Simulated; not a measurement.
**C2H5BO···HF: density, localisation and related maps**

```yaml
atoms:
  - { symbol: B, position_ang: [0.1045, -0.2108, -0.2423] }
  - { symbol: F, position_ang: [-1.2683, 0.2965, -1.2376] }
  - { symbol: O, position_ang: [1.2960, 0.0625, -0.8139] }
  - { symbol: C, position_ang: [0.7316, 1.2871, -0.2381] }
  - { symbol: H, position_ang: [-0.7118, 1.0448, -0.6391] }
  - { symbol: C, position_ang: [-0.4206, -1.3220, 0.7004] }
  - { symbol: H, position_ang: [0.6774, 2.0780, -0.9873] }
  - { symbol: H, position_ang: [1.2175, 1.6082, 0.6798] }
  - { symbol: H, position_ang: [-1.3726, -1.0662, 1.1657] }
  - { symbol: H, position_ang: [0.3112, -1.5338, 1.4835] }
  - { symbol: H, position_ang: [-0.5649, -2.2443, 0.1293] }
```

A transition-state structure; geometry: PBE0-D4/def2-TZVP.

Level of theory: RKS PBE0-D4/def2-TZVPP.

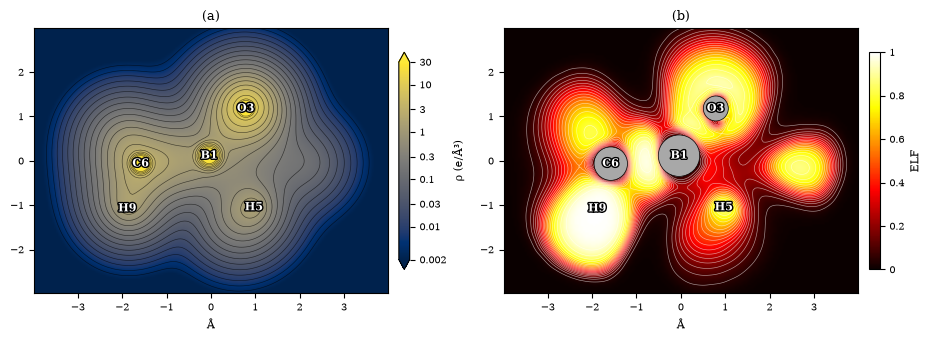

Figure 1. (a) electron density; (b) ELF on the plane of atoms O3, B1 and C6. Grey discs cover the atomic cores in the ELF map.

Read the bonding off the picture.

The section cuts through B, O, H and C sites.
B1···H5 (1.55 Å): the density falls to about 0.55 e/Å³ on the way; the ELF climbs to about 0.85 towards the hydrogen, as it does in any bond to H.
B–O (1.35 Å): ρ at the midpoint is about 2.2 e/Å³; the ELF peaks at about 0.85 between the atoms: a short, strongly polar bond.
C–B (1.55 Å): ρ is about 1.5 e/Å³ halfway; the ELF peaks at about 0.95 between the atoms: a shared electron pair.
C–H (1.09 Å): ρ at the midpoint is about 2 e/Å³; the ELF climbs to about 1 towards the hydrogen: an ordinary covalent bond to hydrogen.
The ELF also peaks beside O3, away from the bonds: lone-pair regions.

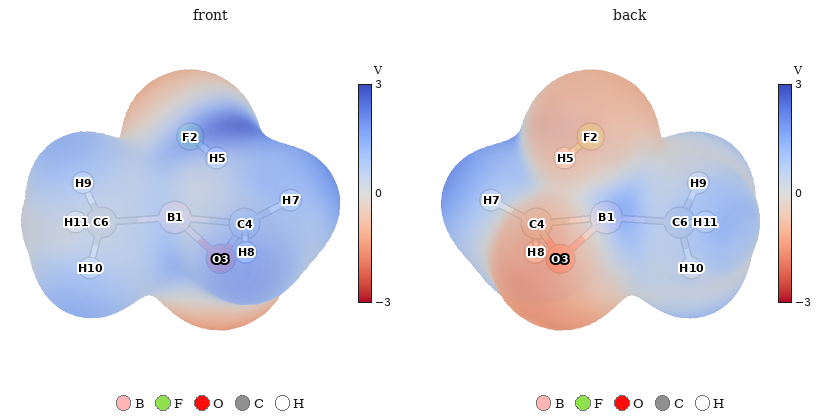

Figure 2. The molecular electrostatic potential painted on the density surface at 0.004 e/bohr³, seen from the front and from behind; the colour scale runs from red (negative) to blue (positive).

Which sites attract a positive test charge, and which a negative one?

A positive charge is drawn to the negative regions and a negative charge to the positive ones. The most negative region (about −1.4 V) lies over O3, the most positive (about +2.3 V) over H5. O3 is a likely acceptor of a hydrogen bond.

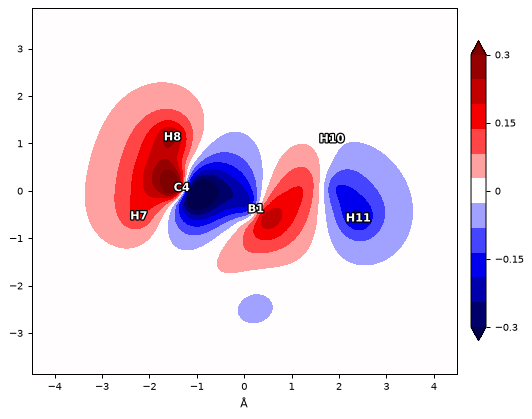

Figure 3. The HOMO on the plane of atoms B1, C4 and H8 (values in Å⁻³ᐟ²; the overall sign is arbitrary).

Describe this orbital and give its energy.

Its weight (Hirshfeld) is mainly on C4 (about 30 %), O3 (about 25 %), F2 (about 15 %), B1 (about 15 %) and H5 (about 5 %). Its energy is −8.22 eV.

Time and hardware: the PBE0-D4/def2-TZVPP run behind this (11 atoms in its input) took 2.4 s (wall time) on 4 threads of Arm Neoverse V1. Launch command: `dft run in.yaml --threads 4 --pin off --events-out ev --progress --plain --max-ram 9574MiB`. The host was shared, and the program was a development build.
